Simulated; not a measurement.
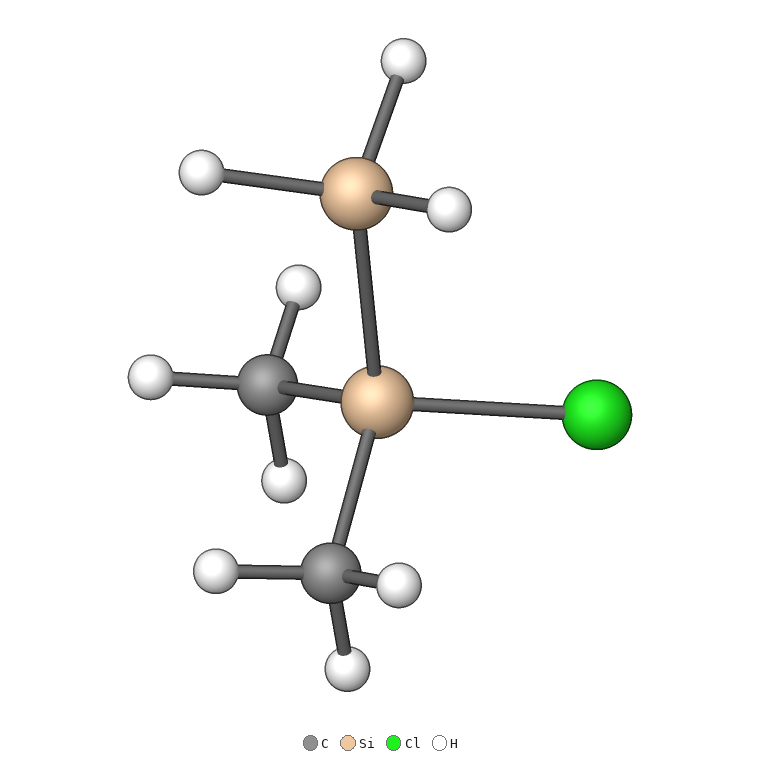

(Drawn from a calculation with the program.)

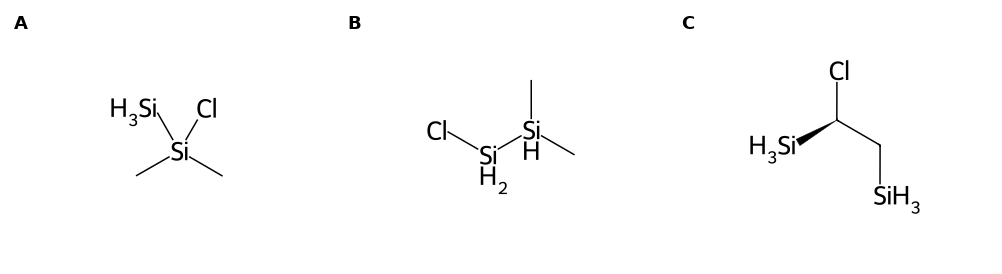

Which structural formula matches the 3D model?

A, `C[Si](C)([SiH3])Cl`.

Time and hardware: 3 timed runs behind this took 18 to 22 s of wall time each, on 2 threads of AMD EPYC 7R13, plus one NVIDIA H100 GPU for 2 of the runs. Shared hosts and GPUs; development build.
